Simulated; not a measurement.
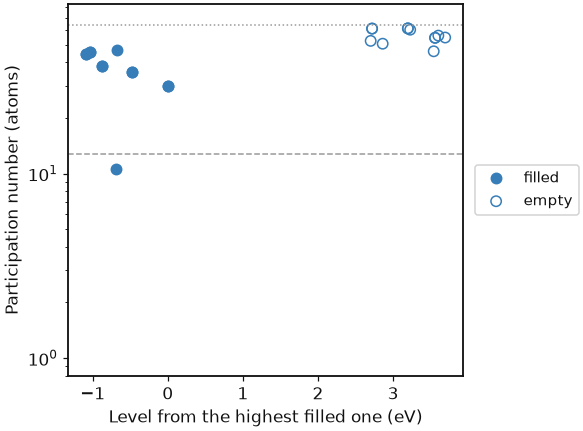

What does the plot show?

Levels near the gap of a 64-atom cell against the number of atoms over which each spreads (dotted: all atoms; dashed: a fifth of them). Host GaP with Cd on a site of Ga. System: Ga₃₁CdP₃₂ (defect cell), 64 atoms in the cell, cell charge −1 e. Level of theory: DFT, HSE06, PAW, plane waves, one k point, (0.25, 0.25, 0.25), 420 eV cutoff, Fermi-Dirac smearing of 0.01 eV.

1 of the 24 levels shown spreads over less than a fifth of the cell: −0.69 eV (filled, over about 11 atoms, mostly P). The lowest empty level lies 2.70 eV above the highest filled one.

One k point in a finite cell, so levels carry errors of tenths of an eV.

Cost: the HSE06 relaxation behind this (64 atoms in its input) needed 51 s on one NVIDIA H100 GPU, with 4 threads of AMD EPYC 7R13. The host was shared, so the time is rough. The program was a development build.
